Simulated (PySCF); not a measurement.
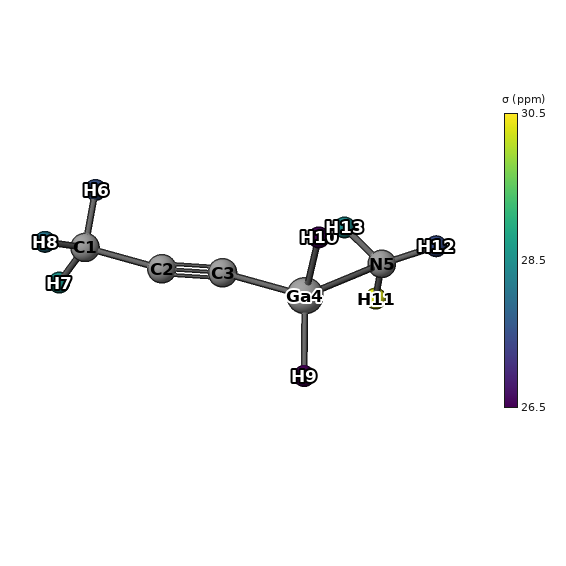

Atoms are coloured by their isotropic NMR shieldings (H only, the others grey). Geometry: a frame of a GFN2-xTB molecular-dynamics simulation, not a minimum. Level of theory: GIAO PBE0/pcSseg-1 NMR shielding, non-relativistic, gas phase (PySCF 2.14.0).

### Which H atom is the most shielded (lowest chemical shift)?

H11 (30.29 ppm).

### Which H atom is the least shielded (highest chemical shift)?

H9 (26.52 ppm).

### How wide is the range of H shifts?

3.77 ppm.

Give the isotropic NMR shieldings of the H atoms atom by atom.

| atom | σ (ppm) |
| --- | --- |
| H6 | 27.55 |
| H7 | 28.57 |
| H8 | 28.10 |
| H9 | 26.52 |
| H10 | 26.55 |
| H11 | 30.29 |
| H12 | 27.47 |
| H13 | 28.44 |

Run time: the PBE0/pcSseg-1 NMR shielding run behind this (13 atoms in its input) needed 43 s of wall time on one thread (processor not recorded).
